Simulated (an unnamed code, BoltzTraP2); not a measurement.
# Strain and the band edges of Na3SF (invented, antiperovskite type)

Aim: how do the band edges of Na3SF (invented, antiperovskite type) move and split under small strains? The cell was relaxed beforehand at this level; its volume lies 27.6 % under that of the starting entry.

Main program and level: unnamed code; DFT PBEsol, scalar-relativistic, plane waves, PAW.

### 1. Starting point

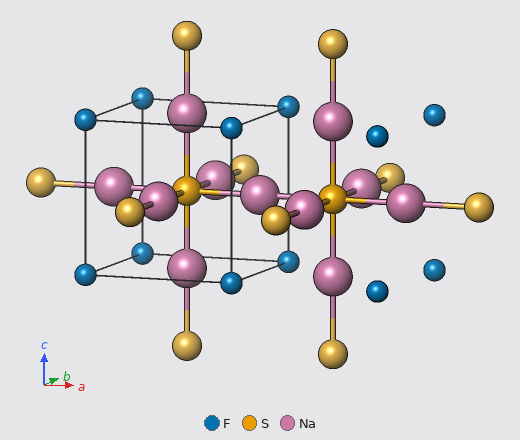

Start, viewed slightly off an axis; fluorine blue, sulfur orange, sodium pink. 2×1×1 cells are drawn. Some periodic images of atoms are drawn too.

### 2. Tighter thresholds

The runs that follow take small differences, which need a base closer to rest than an ordinary relaxation gives.

input.yaml

```yaml
crystal:
  lattice:
    - [5.1356869555, 0.0, 0.0]
    - [0.0, 5.1356869555, 0.0]
    - [0.0, 0.0, 5.1356869555]
  atoms:
    - { symbol: F, position: [0.0, 0.0, 0.0] }
    - { symbol: S, position: [0.5, 0.5, 0.5] }
    - { symbol: Na, position: [0.5, 0.5, 0.0] }
    - { symbol: Na, position: [0.5, 0.0, 0.5] }
    - { symbol: Na, position: [0.0, 0.5, 0.5] }
kpoints:
  mp_grid: { grid: [6, 6, 6] }
hamiltonian:
  xc: pbesol
scf:
  occupations: { method: fixed }
output:
  forces: true
  stress: true
  eigenvalues: true
relax:
  adjacent_minimum: "off"
  f_tol: 0.001
  max_steps: 60
  cell: { stress_tol: 0.01 }
```

Command:

```bash
$ dft run input.yaml --threads 4 --pin off --max-ram 9216MiB --backend cpu --events-out ev --progress --plain --runs-dir out
```

Numbers of over 12 decimals in the logs are rounded to 6 here.

Output:

```text
Engine: dft, aarch64-unknown-linux-gnu
Pseudopotentials: kind: paw
Pseudopotential: F, paw, valence charge 7, recommended cutoff 420 eV (normal), F.paw
Pseudopotential: S, paw, valence charge 6, recommended cutoff 420 eV (normal), S.paw
Pseudopotential: Na, paw, valence charge 9, recommended cutoff 420 eV (normal), Na.paw
Functional definition: PBEsol
  exchange = pbesol_x
[...]
cell:  # Å, volume = 135.4552 Å³
    - [5.1356869555, 0.0, 0.0]
    - [0.0, 5.1356869555, 0.0]
    - [0.0, 0.0, 5.1356869555]
  atoms:
    - { symbol: F, position: [0.0, 0.0, 0.0] }
    - { symbol: S, position: [0.5, 0.5, 0.5] }
    - { symbol: Na, position: [0.5, 0.5, 0.0] }
    - { symbol: Na, position: [0.5, 0.0, 0.5] }
    - { symbol: Na, position: [0.0, 0.5, 0.5] }
[key lines of the parts left out:]
SCF converged after 8 iterations
Free energy (F): -6116.455152 eV
Fermi energy:    -0.269765 eV
P = ⅓ Tr σ = -0.0075 GPa (-0.075 kbar)
```

Wall time 2 s (4 threads of Arm Neoverse V2, shared host); peak memory 0.43 GiB.

Little changed from the start: no atom moved by 0.005 Å and no cell edge by 0.1 %.

Numbers from this step:

```yaml
free_energy: -6116.4552 eV
pressure: -0.007509 GPa
energy_per_atom: -1223.2910 eV
volume_per_atom: 27.09 Å³
vbm_k: 0, 0, 0
cbm_k: 0, 0, 0
gap_on_the_ground_state_mesh: 2.649 eV
direct_gap_on_the_ground_state_mesh: 2.649 eV
```

### 3. Effective masses

Central differences along 13 directions give the curvature at each extremum. Two step lengths are used, which the caption names.

input.yaml, the sections that differ from step 2:

```yaml
scf:
  occupations: { method: gaussian, width: 0.01 }
  n_extra_bands: 11
output:
  eigenvalues: true
  eigenstates:
    kpoints:
      - [0.0, 0.0, 0.0]
      - [0.00653896, 0.0, 0.0]
      - [0.0, 0.00653896, 0.0]
      - [0.0, 0.0, 0.00653896]
      - [0.004623743, 0.004623743, 0.0]
      - [0.004623743, -0.004623743, 0.0]
      - [0.004623743, 0.0, 0.004623743]
      - [0.004623743, 0.0, -0.004623743]
      [... 98 more points cut here ...]
checkpoint:
  read: start.run
  write: ck
  compress: false
  write_wavefunctions: false
  write_every: 100000
# crystal, kpoints, hamiltonian: as in step 2
# relax: removed
```

Output:

```text
Warning: checkpoint.read: basis.xc_grid differs: saved 2, current 1 (points along each axis for each point of the dense box; where the key is left out runs that use forces, runs that use the stress, dielectric runs by a finite field, finite-displacement phonons, runs of phonons.displacement_patterns under a GGA or a meta-GGA, phonons by method: dfpt, dielectric runs by the response, runs on support functions, runs on [...]
[...]
--- Band table (eV; the first three rows and the last of 20) ---
  k-point 0: bands = [... 16 lower, -0.7339, -0.2697, -0.2697, -0.2697, 2.3799, 5.9986, 5.9986, 8.5894, ... 7 higher]
  k-point 1: bands = [... 16 lower, -0.7011, -0.4150, -0.2983, -0.2983, 2.7045, 5.9338, 6.1597, 7.8637, ... 7 higher]
  k-point 2: bands = [... 16 lower, -0.6121, -0.5838, -0.3785, -0.3785, 3.4506, 5.4042, 6.6385, 7.3135, ... 7 higher]
  k-point 19: bands = [... 16 lower, -1.0115, -0.5902, -0.5902, -0.5902, 5.2101, 5.2101, 5.2101, 7.7251, ... 7 higher]
[key lines of the parts left out:]
SCF converged after 2 iterations
Free energy (F): -6116.455591 eV
Fermi energy:    1.055139 eV
```

Elapsed: 3.6 s, on 4 threads; peak memory 0.47 GiB; 14 s of CPU time.

Numbers from this step:

| Quantity | Value |
| --- | --- |
| free energy | -6116.4556 eV |
| energy per atom | -1223.2911 eV |
| gap | 2.650 eV |
| gap on the ground-state mesh | 2.650 eV |
| direct gap on the ground-state mesh | 2.650 eV |
| least direct gap at the extrema | 2.650 eV |

Principal masses from central differences at 0.008 and 0.03 1/Å; none where several bands meet, where no mass tensor could be fitted or where the gap at the point is too small for a parabola. Band extrema:

```csv
band,point,k1,k2,k3,valleys in the zone,degeneracy,E - E_VBM (eV),direct gap there (eV),m1 (m_e),m2 (m_e),m3 (m_e),DOS mass of one valley (m_e),conductivity mass (m_e),non-parabolicity (1/eV)
conduction,Γ,0,0,0,1,1,2.65,2.65,0.443,0.443,0.443,0.443,0.443,-
valence,Γ,0,0,0,1,3,0,2.65,-,-,-,-,-,-
```

The refined gap is 2.650 eV, within a few meV of the value on the ground-state mesh. The valence top is threefold here, which spin–orbit coupling would split.

### 4. Strained cell: uniform, +0.5 %

Uniform scaling of the cell gives the volume potentials and the stiffness against it.

The cell differs from the one that the last finished run ended in (a 5.136 → 5.161 Å, b 5.136 → 5.161 Å, c 5.136 → 5.161 Å).

input.yaml

```yaml
crystal:
  lattice:
    - [5.1613653903, 0.0, 0.0]
    - [0.0, 5.1613653903, 0.0]
    - [0.0, 0.0, 5.1613653903]
  atoms:
    - { symbol: F, position: [0.0, 0.0, 0.0] }
    - { symbol: S, position: [0.5, 0.5, 0.5] }
    - { symbol: Na, position: [0.5, 0.5, 0.0] }
    - { symbol: Na, position: [0.5, 0.0, 0.5] }
    - { symbol: Na, position: [0.0, 0.5, 0.5] }
kpoints:
  mp_grid: { grid: [4, 4, 4] }
hamiltonian:
  xc: pbesol
scf:
  occupations: { method: gaussian, width: 0.01 }
  n_extra_bands: 9
output:
  forces: true
  stress: true
  eigenvalues: true
  eigenstates: { kpoints: [[0.0, 0.0, 0.0], [0.0, 0.0, 0.0]] }
  write_potential: true
  volumetric_format: npy
```

Output:

```text
[...]
Crystal: 5 atoms, lattice volume = 137.497 Å³
Basis set: ecut = 420 eV, 2721 PW (Γ), exchange–correlation on 72×72×72 points (8 copies of the dense FFT grid, shifted against one another)
Bands: 29, of which v1, the nominal top of the filled ones, is band 20 counted from 1 (19 counted from 0)
Symmetry: 48 space group operations
[...]
k-points: 10 of 64
[...]
k-point 0: bands = [... 16 lower, -0.7850, -0.3284, -0.3284, -0.3284, 2.2937, 5.8903, 5.8903, 8.4910, ... 5 higher]
  k-point 1: bands = [... 16 lower, -0.7146, -0.5591, -0.3895, -0.3895, 2.9515, 5.6293, 6.2478, 7.4460, ... 5 higher]
  k-point 2: bands = [... 16 lower, -0.5648, -0.5648, -0.5305, -0.5305, 4.0457, 4.6117, 7.0178, 7.0178, ... 5 higher]
  k-point 9: bands = [... 16 lower, -1.0674, -0.6294, -0.6294, -0.6294, 5.1179, 5.1179, 5.1179, 7.5799, ... 5 higher]
[key lines of the parts left out:]
SCF converged after 8 iterations
Free energy (F): -6116.452953 eV
Fermi energy:    0.982674 eV
P = ⅓ Tr σ = -0.2952 GPa (-2.952 kbar)
```

Wall time 0.85 s (4 threads); peak memory 0.38 GiB.

A gap read on the k-mesh alone can miss the band edges.

From the run's Fermi level; bands 1 to 20 are filled. Levels at the listed points:

```
k1  k2  k3  band 18 (eV)  band 19 (eV)  band 20 (eV)  band 21 (eV)  band 22 (eV)  band 23 (eV)
 0   0   0        -1.311        -1.311        -1.311         1.311         4.908         4.908
 0   0   0        -1.311        -1.311        -1.311         1.311         4.908         4.908
```

The pressure is -0.30 GPa.

### 5. Strained cell: uniform, -0.5 %

The same strain reversed: the difference of the two runs gives the linear term.

The cell differs from the one that the last finished run ended in (a 5.161 → 5.110 Å, b 5.161 → 5.110 Å, c 5.161 → 5.110 Å).

Changes to input.yaml since step 4:

```diff
@@ -2,5 +2,5 @@
   lattice:
-    - [5.1613653903, 0.0, 0.0]
-    - [0.0, 5.1613653903, 0.0]
-    - [0.0, 0.0, 5.1613653903]
+    - [5.1100085207, 0.0, 0.0]
+    - [0.0, 5.1100085207, 0.0]
+    - [0.0, 0.0, 5.1100085207]
   atoms:
```

Output:

```text
[...]
Crystal: 5 atoms, lattice volume = 133.433 Å³
Basis set: ecut = 420 eV, 2553 PW (Γ), exchange–correlation on 72×72×72 points (8 copies of the dense FFT grid, shifted against one another)
Bands: 29, of which v1, the nominal top of the filled ones, is band 20 counted from 1 (19 counted from 0)
Symmetry: 48 space group operations
[...]
k-points: 10 of 64
[...]
k-point 0: bands = [... 16 lower, -0.6819, -0.2085, -0.2085, -0.2085, 2.4671, 6.1068, 6.1068, 8.6859, ... 5 higher]
  k-point 1: bands = [... 16 lower, -0.6092, -0.4683, -0.2729, -0.2729, 3.1419, 5.8544, 6.4725, 7.6560, ... 5 higher]
  k-point 2: bands = [... 16 lower, -0.4460, -0.4460, -0.4274, -0.4274, 4.2719, 4.8138, 7.2207, 7.2207, ... 5 higher]
  k-point 9: bands = [... 16 lower, -0.9529, -0.5507, -0.5507, -0.5507, 5.3030, 5.3030, 5.3030, 7.8736, ... 5 higher]
[key lines of the parts left out:]
SCF converged after 8 iterations
Free energy (F): -6116.452954 eV
Fermi energy:    1.129300 eV
P = ⅓ Tr σ = 0.3024 GPa (3.024 kbar)
```

Wall time 0.87 s (4 threads); peak memory 0.38 GiB.

From the run's Fermi level; bands 1 to 20 are filled. Levels at the listed points:

```
k1  k2  k3  band 18 (eV)  band 19 (eV)  band 20 (eV)  band 21 (eV)  band 22 (eV)  band 23 (eV)
 0   0   0        -1.338        -1.338        -1.338         1.338         4.978         4.978
 0   0   0        -1.338        -1.338        -1.338         1.338         4.978         4.978
```

The pressure is 0.30 GPa.

The run ends at a pressure of 0.30 GPa.

### 6. Strained cell: along z, +0.5 %

A stretch along z lowers the symmetry: it can split degenerate edges and shift valleys on the z axis against those on x and y.

The cell differs from the one that the last finished run ended in (a 5.110 → 5.136 Å, b 5.110 → 5.136 Å, c 5.110 → 5.161 Å).

Changes to input.yaml since step 5:

```diff
@@ -2,5 +2,5 @@
   lattice:
-    - [5.1100085207, 0.0, 0.0]
-    - [0.0, 5.1100085207, 0.0]
-    - [0.0, 0.0, 5.1100085207]
+    - [5.1356869555, 0.0, 0.0]
+    - [0.0, 5.1356869555, 0.0]
+    - [0.0, 0.0, 5.1613653903]
   atoms:
```

Output:

```text
[...]
Crystal: 5 atoms, lattice volume = 136.132 Å³
Basis set: ecut = 420 eV, 2641 PW (Γ), exchange–correlation on 72×72×72 points (8 copies of the dense FFT grid, shifted against one another)
Bands: 29, of which v1, the nominal top of the filled ones, is band 20 counted from 1 (19 counted from 0)
Symmetry: 16 space group operations
[...]
k-points: 18 of 64
[...]
k-point 0: bands = [... 16 lower, -0.7478, -0.2903, -0.2890, -0.2890, 2.3507, 5.9394, 5.9842, 8.5512, ... 5 higher]
  k-point 1: bands = [... 16 lower, -0.6772, -0.5287, -0.3514, -0.3514, 3.0114, 5.6864, 6.3420, 7.5253, ... 5 higher]
  k-point 2: bands = [... 16 lower, -0.5179, -0.5179, -0.5023, -0.5023, 4.1093, 4.6749, 7.0987, 7.0987, ... 5 higher]
  k-point 17: bands = [... 16 lower, -1.0244, -0.6041, -0.6041, -0.6027, 5.1628, 5.1868, 5.1868, 7.6706, ... 5 higher]
[key lines of the parts left out:]
SCF converged after 8 iterations
Free energy (F): -6116.454150 eV
Fermi energy:    1.030849 eV
P = ⅓ Tr σ = -0.1039 GPa (-1.039 kbar)
```

Run time: 1.2 s. Hardware: 4 threads; peak memory 0.41 GiB; 4.2 s of CPU time.

From the run's Fermi level; bands 1 to 20 are filled. Levels at the listed points:

| k1 | k2 | k3 | band 18 (eV) | band 19 (eV) | band 20 (eV) | band 21 (eV) | band 22 (eV) | band 23 (eV) |
| --- | --- | --- | --- | --- | --- | --- | --- | --- |
| 0 | 0 | 0 | -1.321 | -1.32 | -1.32 | 1.32 | 4.909 | 4.953 |
| 0 | 0 | 0 | -1.321 | -1.32 | -1.32 | 1.32 | 4.909 | 4.953 |

At this level the gap is 2.64 eV on the k-mesh of the self-consistent run, which can miss the band edges.

### 7. Strained cell: along z, -0.5 %

The same strain reversed: the difference of the two runs gives the linear term.

The cell differs from the one that the last finished run ended in (c 5.161 → 5.110 Å).

Changes to input.yaml since step 6:

```diff
@@ -4,3 +4,3 @@
     - [0.0, 5.1356869555, 0.0]
-    - [0.0, 0.0, 5.1613653903]
+    - [0.0, 0.0, 5.1100085207]
   atoms:
```

Output:

```text
[...]
Crystal: 5 atoms, lattice volume = 134.778 Å³
Basis set: ecut = 420 eV, 2601 PW (Γ), exchange–correlation on 72×72×72 points (8 copies of the dense FFT grid, shifted against one another)
Bands: 29, of which v1, the nominal top of the filled ones, is band 20 counted from 1 (19 counted from 0)
Symmetry: 16 space group operations
[...]
k-points: 18 of 64
[...]
k-point 0: bands = [... 16 lower, -0.7104, -0.2500, -0.2500, -0.2486, 2.4085, 6.0112, 6.0567, 8.6077, ... 5 higher]
  k-point 1: bands = [... 16 lower, -0.6470, -0.5002, -0.3136, -0.3136, 3.0802, 5.7958, 6.3767, 7.5754, ... 5 higher]
  k-point 2: bands = [... 16 lower, -0.4762, -0.4762, -0.4752, -0.4752, 4.2067, 4.7488, 7.1382, 7.1382, ... 5 higher]
  k-point 17: bands = [... 16 lower, -0.9890, -0.5783, -0.5769, -0.5769, 5.2324, 5.2324, 5.2566, 7.7717, ... 5 higher]
[key lines of the parts left out:]
SCF converged after 8 iterations
Free energy (F): -6116.454222 eV
Fermi energy:    1.079936 eV
P = ⅓ Tr σ = 0.0953 GPa (0.953 kbar)
```

The job ended after 1.3 s (4 threads; peak memory 0.42 GiB; 4.4 s of CPU time).

From the run's Fermi level; bands 1 to 20 are filled. Levels at the listed points:

```csv
k1,k2,k3,band 18 (eV),band 19 (eV),band 20 (eV),band 21 (eV),band 22 (eV),band 23 (eV)
0,0,0,-1.33,-1.33,-1.329,1.329,4.931,4.977
0,0,0,-1.33,-1.33,-1.329,1.329,4.931,4.977
```

The run ends at a pressure of 0.10 GPa.

### 8. Strained cell: shear along [111], +0.5 %

A shear along [111] gives the trigonal potential and C44.

The cell differs from the one that the last finished run ended in (c 5.110 → 5.136 Å, α 90.0 → 89.4°, β 90.0 → 89.4°, γ 90.0 → 89.4°).

Changes to input.yaml since step 7:

```diff
@@ -2,5 +2,5 @@
   lattice:
-    - [5.1356869555, 0.0, 0.0]
-    - [0.0, 5.1356869555, 0.0]
-    - [0.0, 0.0, 5.1100085207]
+    - [5.1356869555, 0.0256784348, 0.0256784348]
+    - [0.0256784348, 5.1356869555, 0.0256784348]
+    - [0.0256784348, 0.0256784348, 5.1356869555]
   atoms:
```

Output:

```text
[...]
Crystal: 5 atoms, lattice volume = 135.445 Å³
Basis set: ecut = 420 eV, 2627 PW (Γ), exchange–correlation on 72×72×72 points (8 copies of the dense FFT grid, shifted against one another)
Bands: 29, of which v1, the nominal top of the filled ones, is band 20 counted from 1 (19 counted from 0)
Symmetry: 12 space group operations
[...]
k-points: 13 of 64
[...]
k-point 0: bands = [... 16 lower, -0.7303, -0.2862, -0.2605, -0.2605, 2.3795, 5.9986, 5.9986, 8.5514, ... 5 higher]
  k-point 1: bands = [... 16 lower, -0.6615, -0.5143, -0.3384, -0.3253, 3.0458, 5.7408, 6.3601, 7.5323, ... 5 higher]
  k-point 2: bands = [... 16 lower, -0.5031, -0.4896, -0.4895, -0.4874, 4.1575, 4.7121, 7.1006, 7.1318, ... 5 higher]
  k-point 12: bands = [... 16 lower, -0.9972, -0.5910, -0.5901, -0.5901, 5.1475, 5.2418, 5.2418, 7.6289, ... 5 higher]
[key lines of the parts left out:]
SCF converged after 8 iterations
Free energy (F): -6116.454184 eV
Fermi energy:    1.059552 eV
P = ⅓ Tr σ = -0.0074 GPa (-0.074 kbar)
```

Run time: 1 s. Hardware: 4 threads; peak memory 0.39 GiB.

From the run's Fermi level; bands 1 to 20 are filled. Levels at the listed points:

| k1 | k2 | k3 | band 18 (eV) | band 19 (eV) | band 20 (eV) | band 21 (eV) | band 22 (eV) | band 23 (eV) |
| --- | --- | --- | --- | --- | --- | --- | --- | --- |
| 0 | 0 | 0 | -1.346 | -1.32 | -1.32 | 1.32 | 4.939 | 4.939 |
| 0 | 0 | 0 | -1.346 | -1.32 | -1.32 | 1.32 | 4.939 | 4.939 |

The run ends at a pressure of -0.01 GPa.

[end of part 1 of 2]

[Launcher and loader lines and one remark on files are left out of these logs.]

[Logs are printed without paths, hosts, clocks, repeated set-up lines and the standing remarks that a program may print on its own settings, such as how far it seeks lower states.]

[Hosts, paths, dates, database ids (printed as entryN), source tags and the programs' standing remarks are cut or masked in the printed files.]
